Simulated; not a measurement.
# CsNa2: one candidate structure, part 3 of 3

Where does CsNa2 go from the start given, anatase type (I4_1/amd, No. 141)?

DFT PBE, scalar-relativistic, plane waves, PAW.

## (5) Changing settings: ecutwfc 29.4 Ry, occupations.method fermi_dirac, occupations.width 0.01, chi_scale 0.3

Input file input.yaml:

```yaml
crystal:
  lattice:
    - [-2.9627129681, 2.9627129681, 10.8317078884]
    - [2.9627129681, -2.9627129681, 10.8317078884]
    - [2.9627129681, 2.9627129681, -10.8317078884]
  atoms:
    - { symbol: Cs, position: [0.0, 0.0, 0.0] }
    - { symbol: Cs, position: [0.75, 0.25, 0.5] }
    - { symbol: Na, position: [0.4180981848, 0.4180981848, 0.0] }
    - { symbol: Na, position: [0.1680981848, 0.6680981848, 0.5] }
    - { symbol: Na, position: [0.3319018152, 0.8319018152, 0.5] }
    - { symbol: Na, position: [0.5819018152, 0.5819018152, 0.0] }
basis:
  ecutwfc: "29.4 Ry"
kpoints:
  mp_grid: { grid: [8, 8, 8] }
hamiltonian:
  xc: pbe
scf:
  occupations: { method: fermi_dirac, width: 0.01 }
  initial_density: { chi_scale: 0.3 }
output:
  forces: true
  eigenvalues: true
  stress: true
```

Run with:

```console
dft run input.yaml --threads 1 --pin off --max-ram 2560MiB --backend cpu --events-out ev --progress --plain --runs-dir out
```

The log of the run, cut to the lines that bear on the results:

```text
Warning: basis.ecutwfc = 400.00737781602356 eV is below the records' recommended 420 eV, and the density's cutoff is lower with it unless basis.ecutrho_ratio is high enough to keep the records' density cutoff: compare with a run at a higher cutoff
Warning: RAYON_NUM_THREADS=1 ignored (pool sized by the plan → 1); use --threads N
[...]
Pseudopotentials: kind: paw
Pseudopotential: Cs, paw, valence charge 9, recommended cutoff 420 eV (normal), Cs.paw
Pseudopotential: Na, paw, valence charge 9, recommended cutoff 420 eV (normal), Na.paw
Functional definition: PBE
[...]
--- Forces (eV/Å), atoms counted from 1 ---
  atom   1  Cs     0.00000000     0.00000000     0.00000000
  atom   2  Cs     0.00000000     0.00000000     0.00000000
  atom   3  Na     0.00000000     0.00000000     0.00001431
  atom   4  Na     0.00000000    -0.00000000     0.00001431
  atom   5  Na    -0.00000000    -0.00000000    -0.00001431
  atom   6  Na     0.00000000     0.00000000    -0.00001431
[...]
--- Stress (GPa, compression-positive) ---
        0.008521       0.000000       0.000000
        0.000000       0.008521       0.000000
        0.000000       0.000000       0.035004
  P = ⅓ Tr σ = 0.0173 GPa (0.173 kbar)
--- Band table (eV; the first three rows and the last of 59) ---
[...]
```

It took 41 s on 1 thread of Arm Neoverse V1, shared host; peak memory 0.77 GiB.

```
    run     ending        energy change  pressure (GPa)  gap (eV)  force (eV/Å)  cycles    time
 step 4  converged                    0             0.0      0.00          0.00       -  13 min
variant  converged  +0.1 meV/atom (σ→0)             0.0      0.00          0.00       9    41 s
```

Changing the cutoff, smearing and start leaves the energy as it was (+0.1 meV/atom).

## (6) Relaxing again on a mesh for the new cell

Input file input.yaml:

```yaml
crystal:
  lattice:
    - [-2.9627129681, 2.9627129681, 10.8317078884]
    - [2.9627129681, -2.9627129681, 10.8317078884]
    - [2.9627129681, 2.9627129681, -10.8317078884]
  atoms:
    - { symbol: Cs, position: [0.0, 0.0, 0.0] }
    - { symbol: Cs, position: [0.75, 0.25, 0.5] }
    - { symbol: Na, position: [0.4180981848, 0.4180981848, 0.0] }
    - { symbol: Na, position: [0.1680981848, 0.6680981848, 0.5] }
    - { symbol: Na, position: [0.3319018152, 0.8319018152, 0.5] }
    - { symbol: Na, position: [0.5819018152, 0.5819018152, 0.0] }
basis:
  ecutwfc: 420
kpoints:
  mp_grid: { grid: [10, 10, 10] }
hamiltonian:
  xc: pbe
scf:
  occupations: { method: gaussian, width: 0.1 }
output:
  forces: true
  stress: true
  eigenvalues: true
  write_density: true
  write_potential: true
  elf: true
  volumetric_format: npy
relax:
  adjacent_minimum: "off"
  f_tol: 0.01
  max_steps: 80
  cell: { stress_tol: 0.05 }
```

Run with:

```console
dft run input.yaml --threads 1 --pin off --max-ram 2560MiB --backend cpu --events-out ev --progress --plain --runs-dir out
```

The log of the run:

```text
Warning: RAYON_NUM_THREADS=1 ignored (pool sized by the plan → 1); use --threads N
basis.fft_grid_basis auto: the FFT boxes are laid along the combinations [[1, -1, 0], [0, 1, 0], [1, 0, 1]] of the cell's own vectors, 8.380, 11.614 and 5.925 Å long. The dense box has 60×80×40 points. Along the cell's own vectors, as sized, it would have 80×80×80, 2.67 times as many. Of the 16 symmetry operations that the crystal satisfies within crystal.symmetry.tolerance (time reversal apart; of a slab, those that keep its plane) the dense box along the cell's own vectors carries 16, and the one as laid loses 14 of those. basis.fft_grid_basis: typed keeps the cell's own vectors: state it where this run's energies or levels are differenced outside the engine with another run's, or held beside a run that keeps those vectors. Those combinations have planes normal to reciprocal vector 3, as the cell's own vectors have. Each planar average written beside output.write_density, output.write_potential has a row for each plane of the box: 40. The volumetric files lie along those combinations, not along the cell's own vectors: a cube or XSF file states them, and fields.json those of NumPy files.
[... 9 set-up lines as earlier in the session ...]
Crystal: 6 atoms, lattice volume = 380.309 Å³
Basis set: ecut = 420 eV, 7417 PW (Γ), FFT grids on a1−a2, a2, a1+a3, exchange–correlation on 120×160×80 points (8 copies of the dense FFT grid, shifted against one another)
Bands: 33, of which v1, the nominal top of the filled ones, is band 27 counted from 1 (26 counted from 0)
[... 2 set-up lines as earlier in the session ...]
k-points: 102 of 1000
[... 8 set-up lines as earlier in the session ...]
SCF iter   1: F=—  HF=-17286.937606 eV  |F-HF|=—  |Δ(HF+E_count)|=         —  Δρ=1.33e-3  dr2=3.77e-2  ethr=1.77e-3  ⟨swp⟩=8.2  Hψ=15231  notcnv=0
preconditioner: auto → Kerker (q_TF=auto, 1.971 Å⁻¹)  [metal: Δε(μ)=0.018 eV  Ē_g=2.096 eV  σ=0.100 eV  W_gap=0.10  n_scr=50 (ndim 8)  ℏωp=4.7 eV  f_vac=0.000  D(μ)=4.25/eV (n_scr^D=20)]
SCF iter   2: F=—  HF=-17286.931314 eV  |F-HF|=—  |Δ(HF+E_count)|=   6.29e-3  Δρ=9.70e-4  dr2=2.34e-2  ethr=6.98e-5  ⟨swp⟩=1.5  Hψ=4266  notcnv=0  defer=3
SCF iter   3: F=—  HF=-17286.924338 eV  |F-HF|=—  |Δ(HF+E_count)|=   6.98e-3  Δρ=5.32e-4  dr2=4.89e-3  ethr=4.33e-5  ⟨swp⟩=2.0  Hψ=3585  notcnv=0  defer=3
SCF iter   4: F=—  HF=-17286.922255 eV  |F-HF|=—  |Δ(HF+E_count)|=   2.08e-3  Δρ=1.94e-4  dr2=2.00e-4  ethr=9.05e-6  ⟨swp⟩=3.0  Hψ=6146  notcnv=0  defer=3
SCF iter   5: F=—  HF=-17286.922349 eV  |F-HF|=—  |Δ(HF+E_count)|=   9.37e-5  Δρ=5.86e-5  dr2=2.48e-5  ethr=3.71e-7  ⟨swp⟩=2.0  Hψ=4457  notcnv=0  defer=3
SCF iter   6: F=—  HF=-17286.922231 eV  |F-HF|=—  |Δ(HF+E_count)|=   1.18e-4  Δρ=2.40e-5  dr2=5.91e-6  ethr=4.59e-8  ⟨swp⟩=2.0  Hψ=5699  notcnv=0  defer=19
SCF iter   7: F=—  HF=-17286.922231 eV  |F-HF|=—  |Δ(HF+E_count)|=   6.15e-7  Δρ=7.52e-6  dr2=8.81e-7  ethr=1.09e-8  ⟨swp⟩=2.1  Hψ=3917  notcnv=0  defer=24
SCF iter   8: F=-17286.922232 eV  HF=-17286.922231 eV  |F-HF|=1.43e-8  |Δ(HF+E_count)|=   1.32e-9  Δρ=2.72e-6  dr2=9.33e-8  ethr=1.85e-10  ⟨swp⟩=14.5  Hψ=26884  notcnv=0
SCF 1 converged in 8 iterations: F = -17286.922232 eV  dr2 = 9.33e-8
relax step   1: F+E_penalty+E_count = -17286.92223151 eV  Δ(F+E_penalty+E_count) = +0.000e0 eV  max|allowed force component| = 1.062e-3 eV/Å  Δτ_max = 0.0000 Å  P = +0.025 GPa  Ω = 380.309 Å³  (8 SCF iters, dr2 threshold 1.00e-7 eV, accepted)
[... 1 set-up line as earlier in the session ...]
Initial wavefunctions: pseudopotential atomic-orbital guess (no wavefunctions were taken with the density)
iter 1 solved again at ethr=9.02e-8 eV; its pass at ethr=3.10e-3 eV (dr2=4.87e-5 eV) is discarded
SCF iter   1: F=—  HF=-17286.922359 eV  |F-HF|=—  |Δ(HF+E_count)|=         —  Δρ=2.76e-6  dr2=9.95e-8  ethr=9.02e-8  ⟨swp⟩=4.6  Hψ=26451  notcnv=0
preconditioner: auto → Kerker (q_TF=auto, 1.971 Å⁻¹)  [metal: Δε(μ)=0.008 eV  Ē_g=2.069 eV  σ=0.100 eV  W_gap=0.05  n_scr=50 (ndim 8)  ℏωp=4.7 eV  f_vac=0.000  D(μ)=4.34/eV (n_scr^D=20)]
SCF iter   2: F=—  HF=-17286.922232 eV  |F-HF|=—  |Δ(HF+E_count)|=   1.27e-4  Δρ=1.99e-6  dr2=6.01e-8  ethr=1.84e-10  ⟨swp⟩=2.7  Hψ=5561  notcnv=0
SCF iter   3: F=—  HF=-17286.922232 eV  |F-HF|=—  |Δ(HF+E_count)|=   1.55e-8  Δρ=7.26e-7  dr2=6.91e-9  ethr=1.11e-10  ⟨swp⟩=2.0  Hψ=3682  notcnv=0
SCF iter   4: F=—  HF=-17286.922232 eV  |F-HF|=—  |Δ(HF+E_count)|=  5.20e-10  Δρ=3.80e-7  dr2=9.53e-10  ethr=1.28e-11  ⟨swp⟩=2.9  Hψ=6332  notcnv=0
SCF iter   5: F=—  HF=-17286.922232 eV  |F-HF|=—  |Δ(HF+E_count)|=  7.28e-11  Δρ=1.93e-7  dr2=2.45e-10  ethr=1.76e-12  ⟨swp⟩=2.0  Hψ=5814  notcnv=0
SCF iter   6: F=-17286.922232 eV  HF=-17286.922232 eV  |F-HF|=7.28e-12  |Δ(HF+E_count)|=  1.49e-10  Δρ=4.75e-8  dr2=1.21e-11  ethr=1.00e-12  ⟨swp⟩=6.3  Hψ=17233  notcnv=0
SCF 2 converged in 6 iterations: F = -17286.922232 eV  dr2 = 1.21e-11
relax step   2: F+E_penalty+E_count = -17286.92223153 eV  Δ(F+E_penalty+E_count) = -1.385e-8 eV  max|allowed force component| = 1.070e-3 eV/Å  Δτ_max = 0.0000 Å  P = +0.025 GPa  Ω = 380.309 Å³  stress off target by 4.76e-2 GPa  SCF on the basis re-selected at this cell (its energy is not comparable with the rows above)  (6 SCF iters)
basis re-selected at this cell: Δ(F+E_penalty+E_count) = -1.385e-8 eV, ΔP = +0.000 GPa vs the last step (what re-selecting the basis moved, of the pressure what is left beyond the Pulay correction that the steps carried, after the strain that the cell walked since its last selection, with what the two solves' SCF thresholds leave and, on support functions, any second-order correction that the steps lacked; it is no measure of the basis error at this ecutwfc). This SCF's stress stands 4.76e-2 GPa from its target on what of the cell is left free (relax.cell.stress_tol is 5.00e-2 GPa) and its largest allowed force component is 1.07e-3 eV/Å (relax.f_tol is 1.00e-2 eV/Å): within both
SCF converged after 6 iterations
Free energy (F): -17286.922232 eV
Harris-Foulkes:  -17286.922232 eV  (|F-HF|=7.28e-12)
Internal energy: -17286.900514 eV  (E = F + TS)
E sigma→0 (E₀):  -17286.911373 eV
Entropy (-TS):   -0.021718 eV (-3.620 meV/atom)
Fermi energy:    1.881490 eV
--- Per-component energies (eV) ---
  E_band       = -1149.699776
  E_kinetic    = 762.604665
  E_local      = -7067.152189  (includes V_loc(G=0)·N_el)
  E_nonlocal   = 520.741389
  E_hartree    = 2640.852225
  E_xc         = -499.034332
  E_vxc        = -446.048454  (∫ρ·V_xc dr)
  E_paw        = -11186.213601  (= ΣΔE_a)
  E_vpaw       = -201.549673  (= ΣTr[D̂ρ^β])
  E_aug_tail   = -0.000124  (compensation charges beyond the density's cutoff)
  E_ewald      = -2458.698548
  E_smearing   = -0.021718  (= −TS)
  E_closure    = -0.000000  (closes the sum)
  Σ components = -17286.922232   (vs F -17286.922232, Δ=0.00e0)
--- Forces (eV/Å), atoms counted from 1 ---
  atom   1  Cs    -0.00000000    -0.00000000     0.00000000
  atom   2  Cs    -0.00000000    -0.00000000     0.00000000
  atom   3  Na     0.00000000    -0.00000000     0.00107007
  atom   4  Na    -0.00000000    -0.00000000     0.00107007
  atom   5  Na     0.00000000    -0.00000000    -0.00107007
  atom   6  Na     0.00000000     0.00000000    -0.00107007
  max |Σ_I F_I| component: 2.17e-18 eV/Å
--- Stress (GPa, compression-positive) ---
        0.013087      -0.000000      -0.000000
       -0.000000       0.013087      -0.000000
        0.000000      -0.000000       0.047650
  P = ⅓ Tr σ = 0.0246 GPa (0.246 kbar)
--- Band table (eV; the first three rows and the last of 102) ---
  k-point 0: bands = ["-51.3378", "-51.3371", "-51.3362", "-51.3356", "-23.2703", "-23.2703", "-23.2677", "-23.2677", "-23.2661", "-23.2639", "-23.2639", "-23.2587", "-23.2505", "-23.2458", "-23.2458", "-23.2430", "-21.5236", "-21.5229", "-8.3702", "-8.3358", "-8.3275", "-8.3275", "-8.3259", "-8.3259", "-0.4983", "0.8624", "0.8966", "3.2654", "3.3491", "3.3529", "3.7681", "3.7681", "3.8261"]
  k-point 1: bands = ["-51.3377", "-51.3371", "-51.3363", "-51.3356", "-23.2703", "-23.2700", "-23.2676", "-23.2676", "-23.2663", "-23.2640", "-23.2640", "-23.2582", "-23.2517", "-23.2460", "-23.2450", "-23.2429", "-21.5235", "-21.5228", "-8.3686", "-8.3368", "-8.3306", "-8.3296", "-8.3294", "-8.3288", "-0.3970", "0.9096", "1.0030", "3.0279", "3.1578", "3.1973", "3.2685", "3.7031", "3.9925"]
  k-point 2: bands = ["-51.3376", "-51.3370", "-51.3364", "-51.3357", "-23.2704", "-23.2691", "-23.2674", "-23.2673", "-23.2667", "-23.2643", "-23.2642", "-23.2569", "-23.2542", "-23.2467", "-23.2437", "-23.2426", "-21.5231", "-21.5226", "-8.3644", "-8.3417", "-8.3385", "-8.3382", "-8.3363", "-8.3329", "-0.1070", "1.0552", "1.2856", "2.6531", "2.7031", "2.7227", "2.9235", "3.8581", "4.0099"]
  k-point 101: bands = ["-51.3375", "-51.3375", "-51.3358", "-51.3358", "-23.2704", "-23.2704", "-23.2674", "-23.2674", "-23.2640", "-23.2640", "-23.2632", "-23.2632", "-23.2459", "-23.2459", "-23.2458", "-23.2458", "-21.5233", "-21.5233", "-8.3531", "-8.3531", "-8.3295", "-8.3295", "-8.3239", "-8.3239", "-0.1290", "-0.1290", "2.2988", "2.2988", "3.2015", "3.2015", "3.7095", "3.7095", "3.8825"]
--- Relaxed structure (1 steps of the walk, 1 accepted, 1 SCFs on fresh bases) ---
  F+E_penalty+E_count = -17286.92223153 eV   max|allowed force component| = 1.070e-3 eV/Å   (the final SCF, on the basis selected at the relaxed cell)
  cell:  # Å, volume = 380.3085 Å³
    - [-2.9627129681, 2.9627129681, 10.8317078884]
    - [2.9627129681, -2.9627129681, 10.8317078884]
    - [2.9627129681, 2.9627129681, -10.8317078884]
  atoms:
    - { symbol: Cs, position: [0.0, 0.0, 0.0] }
    - { symbol: Cs, position: [0.7499999999999999, 0.24999999999999997, 0.49999999999999994] }
    - { symbol: Na, position: [0.41809818479999994, 0.41809818479999994, 0.0] }
    - { symbol: Na, position: [0.1680981848, 0.6680981847999999, 0.4999999999999999] }
    - { symbol: Na, position: [0.33190181519999995, 0.8319018152, 0.49999999999999994] }
    - { symbol: Na, position: [0.5819018152, 0.5819018152, 0.0] }
```

It took 3.3 min on 1 thread of Arm Neoverse V1, shared host; peak memory 1.2 GiB.

Step by step:

| step | E - E(step 1) (eV/cell) | largest force component (eV/Å) | pressure (GPa) | volume (Å³) |
| --- | --- | --- | --- | --- |
| 1 | 0.0000 | 0.0011 | 0.02 | 380.31 |
| 2 | 0.0000 | 0.0011 | 0.02 | 380.31 |

Step 1 is the start. Step 2 repeats the geometry before it on a plane-wave basis chosen anew for that cell, so its energy need not be comparable with the rows above.

Lengths and angles in the start's conventional setting:

|  | before | after | change |
| --- | --- | --- | --- |
| a (Å) | 5.925 | 5.925 | 0.0 % |
| b (Å) | 5.925 | 5.925 | 0.0 % |
| c (Å) | 21.663 | 21.663 | 0.0 % |
| volume (Å³/atom) | 63.38 | 63.38 | 0.0 % |
| shortest distance (Å) | 3.502 | 3.502 | 0.0 % |
| space group (0.01 Å) | I4_1/amd | I4_1/amd | same |

The run keeps the 16 symmetry operations of the start, so it could not have lowered the symmetry.

Axes a, b and c in the maps are those of this run's conventional cell (a, b, c = 5.925, 5.925, 21.663 Å).

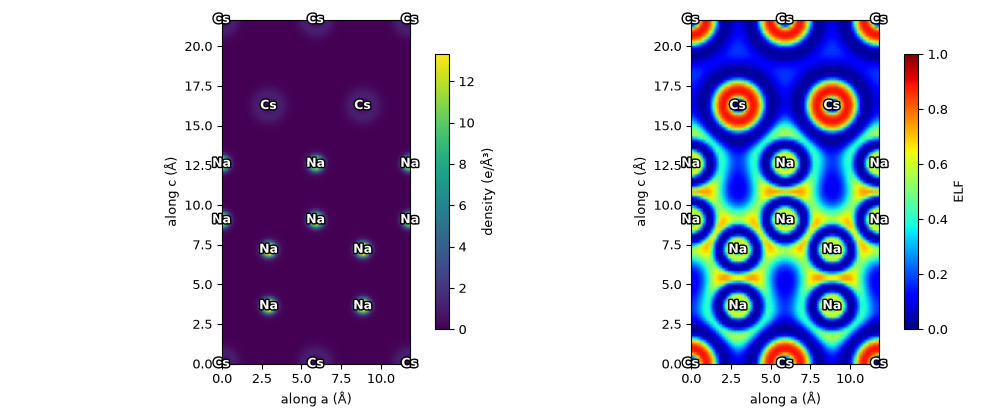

Density (left) and ELF (right) in a lattice plane of the grid's cell (edges 5.93 and 21.66 Å, at 0.000 of the third edge), which holds Cs and Na. Only atoms in the plane are labelled; the density scale stops at 13.32 e/Å³. Both are smooth fields of the valence electrons: close to the nuclei they are not physical.

The highest ELF values outside the cores: 0.75 between the atoms, 2.0 Å from Na.

## (7) Results

What follows sums up all 3 parts. Changes of volume or cell count from the first structure of part 1.

Formation energies count from the elements, computed with the same settings in runs not shown here.

```
                          quantity                                                                       value
               cell (conventional)  a = 5.925 Å, b = 5.925 Å, c = 21.663 Å, α = 90.00°, β = 90.00°, γ = 90.00°
                       space group                                                          I4_1/amd (No. 141)
                            volume                                                               63.38 Å³/atom
                   gap on the mesh                                                                none (metal)
formation energy from the elements                                                              +0.047 eV/atom
```

What this shows: The space group stayed I4_1/amd, and from the first guess the volume went from 47.32 to 63.38 Å³/atom. The formation energy of +0.05 eV/atom is positive, so the elements lie lower than this structure; another structure of the compound can lie lower.
